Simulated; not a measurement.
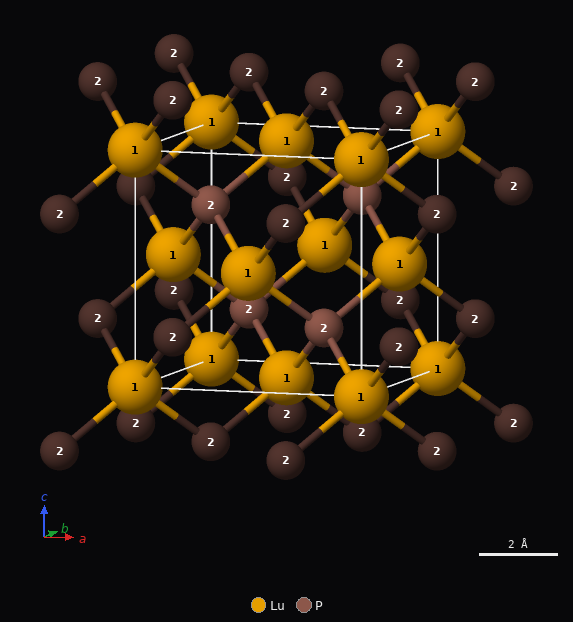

Figure 1. The structure as given in the input (ball-and-stick view of the cell 4 times as large as that of the calculation, set on its symmetry axes, seen slightly off an axis; neighbours outside the cell are drawn fainter; atoms are numbered from 1 in the order of the input). An atom can appear more than once, as a periodic image.

# Run report: LuP, Wannier-function calculation

The run: Wannier-function calculation of LuP (F-43m, 2 atoms in the cell). Method and program: maximally localised Wannier functions of HSE06 bands, plane waves, PAW, no spin polarisation (unnamed code).

The structure was built on a prototype by a generator. The geometry comes from this level: r2SCAN. It belongs to a series of runs on one base structure; here: all s p, disentangled. Figures and captions count atoms from 1; the log counts them from 0 in places.

**Input file**
```yaml
crystal:
  lattice:
    - [0.0, 3.0687482029, 3.0687482029]
    - [3.0687482029, 0.0, 3.0687482029]
    - [3.0687482029, 3.0687482029, 0.0]
  atoms:
    - { symbol: Lu, position: [0.0, 0.0, 0.0] }
    - { symbol: P, position: [0.25, 0.25, 0.25] }
kpoints:
  mp_grid: { grid: [6, 6, 6] }
  band_path:
    path:
      - [0.0, 0.0, 0.0]
      - [-0.5, -0.5, 0.0]
      - [-0.375, -0.375, 0.25]
      - [-0.375, 0.0, 0.375]
      - [0.0, 0.0, 0.5]
      - [-0.5, -0.25, 0.25]
      - [0.0, 0.5, 0.5]
    npoints: 1
hamiltonian:
  xc: hse06
scf:
  occupations: { method: fixed }
  n_extra_bands: 8
output:
  forces: false
  stress: false
  eigenvalues: true
  wannier:
    kmesh: [6, 6, 6]
    projections:
      - { species: P, l: s, shell: 3 }
      - { species: P, l: p, shell: 3 }
      - { species: Lu, l: s, shell: 6 }
      - { species: Lu, l: p, shell: 6 }
    minimise: true
    write_hr: true
    conv_tol: 1.0e-08
    max_iter: 3000
    disentanglement: { window: [-19.35, 25.08], frozen_window: [0.65, 10.58] }
```

**File wannier.win**
```
! dft wannier90 interface
! projections by site (counted from 0) and shell: 1 3S, 1 3P, 0 6S, 0 6P
! states of the run's bands (counted from 1): 1-31
num_bands = 31
num_wann  = 8
num_iter  = 2000
conv_tol = 1e-8
conv_window = 5
dis_win_min = -19.35
dis_win_max = 25.08
dis_froz_min = 0.65
dis_froz_max = 10.58
dis_num_iter = 10000
guiding_centres = true
write_hr = true

begin unit_cell_cart
Ang
                      0.0             3.0687482029             3.0687482029
             3.0687482029                      0.0             3.0687482029
             3.0687482029             3.0687482029                      0.0
end unit_cell_cart

begin atoms_frac
Lu                       0.0                      0.0                      0.0
P                       0.25                     0.25                     0.25
end atoms_frac

mp_grid = 6 6 6
```

Hardware: 4 threads of Arm Neoverse V1, 24 GiB of memory available, shared host.

Command:
```bash
dft run input.yaml --threads 4 --pin off --max-ram 3686MiB --backend cpu --events-out ev --progress --plain --runs-dir out
```

**The program's output**
```
Lu: projections on atomic orbitals take those of the free atom [Kr 4d10] 4f14 5s2 5p6 5d1 6s2, of charge +0.00 (hamiltonian.pseudopotentials.projection_atoms); the dataset's partial waves leave at most 5.1e-5 of an orbital's norm unspanned inside its sphere
Lu: the file doesn't list 6p, so it is added from the neutral free atom; the dataset's partial waves leave at most 5.9e-4 of an orbital's norm unspanned inside its sphere
scf.n_extra_bands = 8 over 15 filled bands (N_el = 30.0): the run solves 23 bands
Engine: dft, aarch64-unknown-linux-gnu
Pseudopotentials: kind: paw
Pseudopotential: Lu, paw, valence charge 25, recommended cutoff 420 eV (normal), Lu.paw
Pseudopotential: P, paw, valence charge 5, recommended cutoff 420 eV (normal), P.paw
Functional definition: HSE06
  parameter a = 0.25
  parameter omega = 0.11/bohr
  exchange = pbe_x - a*pbe_x_sr(omega) + a*exact_x_sr(omega)
  correlation = pbe_c
davidson cushion auto → on  (no smearing: the cushion is to keep the highest requested band from converging to the state above it; pin scf.eigensolver.cushion to override)
Crystal: 2 atoms, lattice volume = 57.798 Å³
Basis set: ecut = 420 eV, 1139 PW (Γ)
Bands: 23, of which v1, the nominal top of the filled ones, is band 15 counted from 1 (14 counted from 0)
Symmetry: 24 space group operations
Space group: F-43m (ITA 216), of the structure as read, at distance tolerance 3.9e-5 Å
k-points: 16 of 216 (time reversal used)
Non-local potential: Lu, projectors of the file, l = 0: 3, l = 1: 2, l = 2: 2, l = 3: 3
Non-local potential: P, projectors of the file, l = 0: 2, l = 1: 2, l = 2: 2
PAW form: soft (Blöchl's): semilocal exchange-correlation on the pseudo side does not see the compensation charge
PAW frozen core: Lu, regenerated for the run's functional, and the local potential with it (the file was generated under x = pbe(κ = 0.804, μ = 0.2195149727645171), c = pbe(β = 0.06672455060314922))
PAW frozen core: P, regenerated for the run's functional, and the local potential with it (the file was generated under x = pbe(κ = 0.804, μ = 0.2195149727645171), c = pbe(β = 0.06672455060314922))
PAW one-centre angular grid: Lu, 590 points (default); XC on 96 Gauss nodes
PAW one-centre angular grid: P, 110 points (default); XC on 64 Gauss nodes
Initial density: superposition of atomic densities (neutral atoms: chi_scale 0, normalization atom), corrected by the library's trained network
Initial wavefunctions: pseudopotential atomic-orbital guess
Functional: x = pbe(κ = 0.804, μ = 0.2195149727645171), c = pbe(β = 0.06672455060314922), warm-up for x = pbe(κ = 0.804, μ = 0.2195149727645171) + 0.25 (exact − pbe) at short range (hse, ω = 0.20786987370883472 Å⁻¹), c = pbe(β = 0.06672455060314922); HSE06 as pw.x's `hse` composes it (authors' and Libxc's form: `xc: wpbeh`)
SCF iter   1: F=—  HF=-15490.188169 eV  |F-HF|=—  |Δ(HF+E_count)|=         —  Δρ=2.02e-3  dr2=1.51e-3  ethr=1.77e-3  ⟨swp⟩=8.9  Hψ=1766  notcnv=0
preconditioner: auto → none  [insulator: Δε(μ)=1.671 eV  Ē_g=14.494 eV  n_scr=14 (ndim 8)  ℏωp=25.8 eV  f_vac=0.065]
SCF iter   2: F=—  HF=-15490.188269 eV  |F-HF|=—  |Δ(HF+E_count)|=   1.00e-4  Δρ=9.72e-4  dr2=5.36e-4  ethr=5.04e-6  ⟨swp⟩=5.1  Hψ=1425  notcnv=0  defer=1
SCF iter   3: F=-15490.188040 eV  HF=-15490.187959 eV  |F-HF|=8.13e-5  |Δ(HF+E_count)|=   3.10e-4  Δρ=5.85e-4  dr2=1.22e-4  ethr=1.79e-6  ⟨swp⟩=4.0  Hψ=1246  notcnv=0
SCF 1 stopped early in 3 iterations: F = -15490.188040 eV  dr2 = 1.22e-4
  greatest PAW one-centre occupation: 0.998 electrons in one spin orbital (limit 2), on the Lu atom at site 0 (counted from 0), in its partial waves of l = 0
Initial density: handed on by an earlier stage of this run
Initial wavefunctions: those handed on with the density
Functional: x = pbe(κ = 0.804, μ = 0.2195149727645171) + 0.25 (exact − pbe) at short range (hse, ω = 0.20786987370883472 Å⁻¹), c = pbe(β = 0.06672455060314922); HSE06 as pw.x's `hse` composes it (authors' and Libxc's form: `xc: wpbeh`)
Exchange kernel: α = 0.2500, screened, ω = 0.2079 Å⁻¹, Wigner–Seitz truncation, v(0) = 1046.8496 eV·Å³, q-mesh 6×6×6, nearest image of the exchange supercell L = 26.04 Å, pair-density grid 18×18×18, without the augmentation charges, whose exchange is taken in its separable form by FFT convolution over the k-point mesh (sized by the pseudopotential files, 24×24×24 at the most), smooth part of the exact exchange by density-matrix convolution
Frozen-core exchange: fock
SCF iter   1: F=—  HF=-15490.767069 eV  |F-HF|=—  |Δ(HF+E_count)|=         —  Δρ=9.99e-3  dr2=3.72e-2  ethr=4.07e-6  ⟨swp⟩=6.7  Hψ=1851  notcnv=0
preconditioner: auto → none  [insulator: Δε(μ)=2.453 eV  Ē_g=13.023 eV  n_scr=14 (ndim 8)  ℏωp=22.9 eV  f_vac=0.070]
SCF iter   2: F=—  HF=-15490.709161 eV  |F-HF|=—  |Δ(HF+E_count)|=   5.79e-2  Δρ=6.37e-3  dr2=2.32e-2  ethr=4.07e-6  ⟨swp⟩=5.0  Hψ=1637  notcnv=0
SCF iter   3: F=—  HF=-15490.685364 eV  |F-HF|=—  |Δ(HF+E_count)|=   2.38e-2  Δρ=1.20e-3  dr2=1.50e-3  ethr=4.07e-6  ⟨swp⟩=4.0  Hψ=1423  notcnv=0
SCF iter   4: F=—  HF=-15490.696305 eV  |F-HF|=—  |Δ(HF+E_count)|=   1.09e-2  Δρ=9.16e-4  dr2=5.21e-4  ethr=1.76e-6  ⟨swp⟩=4.0  Hψ=1323  notcnv=0
iter 5 solved again at ethr=4.34e-8 eV; its pass at ethr=1.68e-6 eV (dr2=1.30e-5 eV) is discarded
SCF iter   5: F=—  HF=-15490.695842 eV  |F-HF|=—  |Δ(HF+E_count)|=   4.63e-4  Δρ=1.87e-4  dr2=3.12e-5  ethr=4.34e-8  ⟨swp⟩=2.9  Hψ=1965  notcnv=0
SCF iter   6: F=-15490.695842 eV  HF=-15490.695843 eV  |F-HF|=5.34e-7  |Δ(HF+E_count)|=   2.38e-7  Δρ=1.89e-5  dr2=1.05e-5  ethr=4.34e-8  ⟨swp⟩=3.0  Hψ=966  notcnv=0
SCF 2 stopped early in 6 iterations: F = -15490.695842 eV  dr2 = 1.05e-5
hybrid outer 1: dexx = +1.099e-2 eV, tail = 4.87e-4 eV
Exchange kernel: α = 0.2500, screened, ω = 0.2079 Å⁻¹, Wigner–Seitz truncation, v(0) = 1046.8496 eV·Å³, q-mesh 6×6×6, nearest image of the exchange supercell L = 26.04 Å, pair-density grid 18×18×18, without the augmentation charges, whose exchange is taken in its separable form by FFT convolution over the k-point mesh (sized by the pseudopotential files, 24×24×24 at the most), smooth part of the exact exchange by density-matrix convolution
Frozen-core exchange: fock
SCF iter   1: F=—  HF=-15490.695270 eV  |F-HF|=—  |Δ(HF+E_count)|=         —  Δρ=5.58e-5  dr2=1.77e-6  ethr=8.12e-6  ⟨swp⟩=2.2  Hψ=819  notcnv=0
preconditioner: auto → none  [insulator: Δε(μ)=2.435 eV  Ē_g=12.500 eV  n_scr=14 (ndim 8)  ℏωp=22.9 eV  f_vac=0.078]
SCF iter   2: F=—  HF=-15490.695272 eV  |F-HF|=—  |Δ(HF+E_count)|=   1.58e-6  Δρ=2.98e-5  dr2=5.29e-7  ethr=5.19e-9  ⟨swp⟩=4.5  Hψ=1509  notcnv=0
iter 3 solved again at ethr=3.92e-11 eV; its pass at ethr=1.05e-9 eV (dr2=1.18e-8 eV) is discarded
SCF iter   3: F=—  HF=-15490.695272 eV  |F-HF|=—  |Δ(HF+E_count)|=   1.63e-7  Δρ=5.36e-6  dr2=1.94e-7  ethr=3.92e-11  ⟨swp⟩=2.8  Hψ=1967  notcnv=0
SCF iter   4: F=-15490.695273 eV  HF=-15490.695273 eV  |F-HF|=2.86e-8  |Δ(HF+E_count)|=   1.26e-6  Δρ=1.07e-5  dr2=7.03e-8  ethr=3.92e-11  ⟨swp⟩=6.0  Hψ=1605  notcnv=0  defer=5
SCF 3 converged in 4 iterations: F = -15490.695273 eV  dr2 = 7.03e-8
```

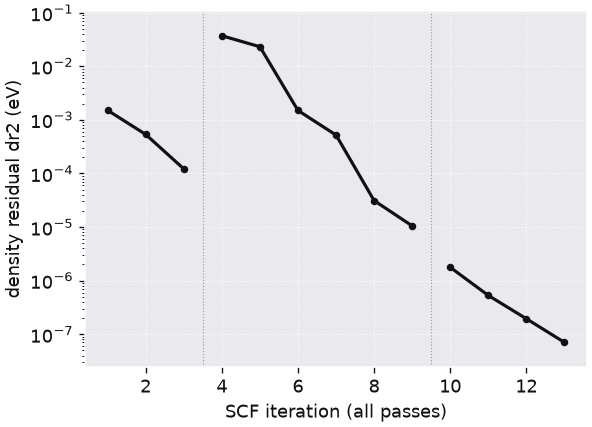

Figure 2. Convergence of the self-consistent field: density residual dr2 against the SCF iteration. The run starts with a semilocal functional; after that each stretch between dotted lines is one SCF of the hybrid functional between two exact rebuilds of the exchange operator by the outer loop. Early passes are stopped at a loose threshold. The passes take 3, 6 and 4 iterations.

```
hybrid outer 2: dexx = +1.626e-6 eV, tail = 2.75e-7 eV, Δε = 4.57e-3 eV (about 3.88e-4 eV left of the loop's levels)
NSCF: frozen V_eff on 7 k-points
NSCF: frozen V_eff on 19 k-points
the Wannier pass solved 19 of the 216 points of its mesh, and has the states at the others by symmetry: states obtained by the crystal's operations at points that were solved too leave a residual of 1.98e-13 eV (read by the count's bands and the next), within 6.67e-6 eV
NSCF: frozen V_eff on 19 k-points
the Wannier pass solved 19 of the 216 points of its mesh, and has the states at the others by symmetry: states obtained by the crystal's operations at points that were solved too leave a residual of 1.32e-13 eV (read by the count's bands and the next), within 6.67e-6 eV
NSCF: frozen V_eff on 19 k-points
the Wannier pass solved 19 of the 216 points of its mesh, and has the states at the others by symmetry: states obtained by the crystal's operations at points that were solved too leave a residual of 2.05e-13 eV (read by the count's bands and the next), within 6.67e-6 eV
hybrid SCF converged: 2 outer / 10 inner (+3 warm-up), last move |dexx| = 1.63e-6 eV, tail = 2.75e-7 eV
Stability not checked: this state was not tested for a lower state beside it, because the functional holds exact exchange (a hybrid, or Hartree-Fock), whose exchange loop this test does not read (fock_operator; see scf.lower_state_search)
Free energy (F): -15490.695273 eV
Frozen-core exchange: fock
Harris-Foulkes:  -15490.695273 eV  (|F-HF|=2.86e-8)
Internal energy: -15490.695273 eV  (E = F + TS)
E sigma→0 (E₀):  -15490.695273 eV
Fermi energy:    6.646159 eV
--- Per-component energies (eV) ---
  E_band       = -190.221131
  E_kinetic    = 484.169210
  E_local      = -8018.906366  (includes V_loc(G=0)·N_el)
  E_nonlocal   = 599.217975
  E_hartree    = 3387.229723
  E_xc         = -223.185549
  E_vxc        = -252.588964  (∫ρ·V_xc dr)
  E_exx        = -114.455450  (= α·E_x^exact, valence–valence)
  E_paw        = -7875.195281  (= ΣΔE_a)
  E_vpaw       = 452.340739  (= ΣTr[D̂ρ^β])
  E_aug_tail   = 0.000040  (compensation charges beyond the density's cutoff)
  E_ewald      = -3731.175374
  E_core_change = 1.605800  (= ΣΔE_core)
  E_smearing   = -0.000000  (= −TS)
  E_closure    = -0.000000  (closes the sum)
  Σ components = -15490.695273   (vs F -15490.695273, Δ=0.00e0)
--- Band table (eV; the first three rows and the last of 16) ---
  k-point 0: bands = ["-51.0870", "-20.4357", "-20.4357", "-20.4357", "-3.2747", "0.3805", "0.3805", "0.3805", "0.4071", "0.4071", "0.4071", "0.4436", "5.9199", "5.9199", "5.9199", "10.5674", "11.6434", "11.6434", "15.3466", "15.3466", "15.3466", "17.2649", "17.2649"]
  k-point 1: bands = ["-51.0866", "-20.4569", "-20.4391", "-20.4391", "-3.0572", "0.3811", "0.3825", "0.3825", "0.4031", "0.4031", "0.4073", "0.4451", "5.3561", "6.0204", "6.0204", "11.4421", "11.4421", "11.5608", "14.5495", "15.7366", "15.7366", "15.8440", "17.0636"]
  k-point 2: bands = ["-51.0859", "-20.4992", "-20.4460", "-20.4460", "-2.5885", "0.3837", "0.3837", "0.3852", "0.3984", "0.3984", "0.4075", "0.4401", "4.6121", "6.1880", "6.1880", "11.5336", "11.5336", "12.0143", "13.3911", "14.6136", "14.6136", "15.9796", "18.3449"]
  k-point 15: bands = ["-51.0851", "-20.5089", "-20.4778", "-20.4689", "-2.0034", "0.3737", "0.3857", "0.3924", "0.3946", "0.3962", "0.3990", "0.4277", "4.5758", "5.7937", "6.5656", "9.2512", "11.2249", "12.5971", "13.1251", "14.3180", "17.3622", "17.5577", "18.0282"]
Wannier search: line search 1 of at most 3000: gauge-dependent spread (as the search counts it) 6.6771358 Å², largest recent change 1.3e1 Å² and fall left 4.2e-1 Å² against conv_tol 1.0e-8 Å², 0 stops escaped
WARN: [file] by an estimate from the overlaps, the levels of the selected subspace lie 0.025 eV from the frozen bands on average, midway between mesh points. Up to 0.02 eV counts as a good interpolation. More projections, another frozen window or a finer output.wannier.kmesh can bring them closer
```

**File bands.tsv**
```
# k_distance	band_0	band_1	band_2	band_3	band_4	band_5	band_6	band_7	band_8	band_9	band_10	band_11	band_12	band_13	band_14	band_15	band_16	band_17	band_18	band_19	band_20	band_21	band_22
# fermi_ev = 6.646159
# lock_threshold_ev = 1e-6
# [0, 0, 0] at k_distance = 0.000000
# [-0.5, -0.5, 0] at k_distance = 1.023738
# [-0.375, -0.375, 0.25] at k_distance = 1.385683
# [-0.375, 0, 0.375] at k_distance = 2.012592
# [0, 0, 0.5] at k_distance = 2.639501
# [-0.5, -0.25, 0.25] at k_distance = 3.363392
# [0, 0.5, 0.5] at k_distance = 4.507966
# levels_relative_to = fermi_ev
# free_energy_ev = -15490.695273
# largest_residual_norms_ev = 7.880e-5 3.528e-4 3.428e-4 3.465e-4 5.242e-4 3.878e-3 6.211e-3 6.496e-3 8.340e-3 8.426e-3 8.726e-3 3.170e-3 4.732e-4 5.043e-4 6.865e-4 8.905e-4 1.816e-3 1.799e-3 1.479e-3 2.148e-3 3.553e-3 2.223e-3 3.210e-3
0.000000	-57.733117	-27.081844	-27.081844	-27.081844	-9.920813	-6.265636	-6.265636	-6.265636	-6.239029	-6.239029	-6.239029	-6.202565	-0.726299	-0.726299	-0.726299	3.921240	4.997245	4.997245	8.700428	8.700428	8.700428	10.618763	10.618763
1.023738	-57.731240	-27.163897	-27.114931	-27.114931	-8.647707	-6.262444	-6.258390	-6.258390	-6.256102	-6.249597	-6.249597	-6.217800	-2.553129	-0.000000	-0.000000	2.435578	4.296007	6.313891	6.313891	6.564678	11.154025	11.585647	12.036863
1.385683	-57.731279	-27.154113	-27.128160	-27.108712	-8.678775	-6.272315	-6.259743	-6.252676	-6.252522	-6.248456	-6.247266	-6.218812	-2.043505	-0.917561	-0.089416	2.788117	4.776676	5.328676	7.295110	7.411299	10.085208	10.487806	11.738374
2.012592	-57.731279	-27.154113	-27.128160	-27.108712	-8.678775	-6.272315	-6.259743	-6.252676	-6.252522	-6.248456	-6.247266	-6.218812	-2.043505	-0.917561	-0.089416	2.788117	4.776676	5.328676	7.295110	7.411299	10.085208	10.487806	11.738374
2.639501	-57.731712	-27.166409	-27.095552	-27.095552	-8.979803	-6.264172	-6.264172	-6.254062	-6.247456	-6.247456	-6.238512	-6.218229	-2.299164	-0.395767	-0.395767	4.676751	5.378204	5.378204	6.513904	6.883036	6.883036	11.314378	12.626307
3.363392	-57.731235	-27.150604	-27.128431	-27.115156	-8.650233	-6.274232	-6.260937	-6.253149	-6.251306	-6.250082	-6.245786	-6.218713	-1.563013	-1.466281	-0.105538	2.660158	4.654540	5.904079	6.543251	8.058532	10.383603	10.828843	11.098884
4.507966	-57.731240	-27.163897	-27.114931	-27.114931	-8.647707	-6.262444	-6.258390	-6.258390	-6.256102	-6.249597	-6.249597	-6.217800	-2.553129	-0.000000	-0.000000	2.435578	4.296007	6.313891	6.313891	6.564678	11.154025	11.585647	12.036863
```

**File wannier.spreads.toml**
```
omega_i_ang2 = 17.127388157965413
omega_d_ang2 = 0.045389347374412144
omega_od_ang2 = 3.246673435865538
omega_total_ang2 = 20.419450941205362
least_projectability = 4.427523503641034e-9
b_vectors_match_mmn = true
n_iter = 35
converged = true
rejected_fitted_steps = 2
dis_converged = true
dis_n_iter = 86
dis_n_moved = 1
dis_level_miss = 0.02471454485350099

[[wannier]]
r = [1.937521891681444, 1.1312264105384406, 1.9375218072749922]
spread = 1.805474658622245

[[wannier]]
r = [1.9500177380871142, 1.9318383606177114, 1.1369099011450403]
spread = 1.8365989987970597

[[wannier]]
r = [1.1369099620801786, 1.11873041559408, 1.1369098510731985]
spread = 1.8365991130895871

[[wannier]]
r = [1.1369098709266021, 1.9318382839009285, 1.95001775358816]
spread = 1.8365991318340082

[[wannier]]
r = [0.005696683598013002, -0.005696668775001099, 3.0744448526087225]
spread = 2.8896545780278906

[[wannier]]
r = [-0.22419171565817894, 0.2241918914803595, 0.4140781177574726]
spread = 3.4048413803033846

[[wannier]]
r = [-0.2241915724431199, -0.4140781592552364, -0.22419179598682984]
spread = 3.4048414175953314

[[wannier]]
r = [0.41407848462521535, 0.22419088926311262, -0.22419090714102974]
spread = 3.4048416629359566

[[curvature_check]]
after_line_search = 12
omega_tilde_before_ang2 = 5.73627437169656
krylov_steps = 82
lowest_ritz_value_ang2 = -3.516747228365475
residual_ang2 = 2.3020231151893968e-17
settled = true
first_negative_step = 3
curvature_along_ang2 = -1.2027337197257462
angle_rad = 1.5707963267948963
omega_tilde_after_ang2 = 4.076171859575753
outcome = "escaped"

[[curvature_check]]
after_line_search = 35
omega_tilde_before_ang2 = 3.29206278323995
krylov_steps = 35
lowest_ritz_value_ang2 = 0.35275605025780454
residual_ang2 = 2.3380048478138786e-9
settled = true
outcome = "no-negative-curvature"
```

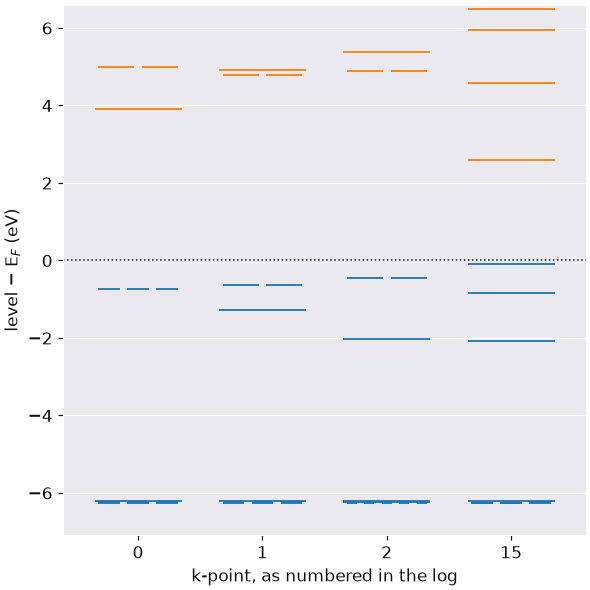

Figure 3. Kohn–Sham levels near the Fermi level (dotted) at the few k-points that the log prints; levels within 0.02 eV of each other stand side by side. Among these points the highest filled and lowest empty levels are 2.69 eV apart; the gap on the full mesh, 2.44 eV, has an edge at a point that isn't printed.

**Summary**

- outcome: converged
- space group (tolerance 0.01 Å): F-43m (216)
- electrons treated: 30
- free energy: −15490.6953 eV
- total spread of the Wannier functions: 20.419 Å²
- Fermi energy: 6.646 eV
- gap on the k-point mesh: 2.44 eV
- wall time: 5.3 min (CPU time 20 min)
- peak memory: 1.9 GiB
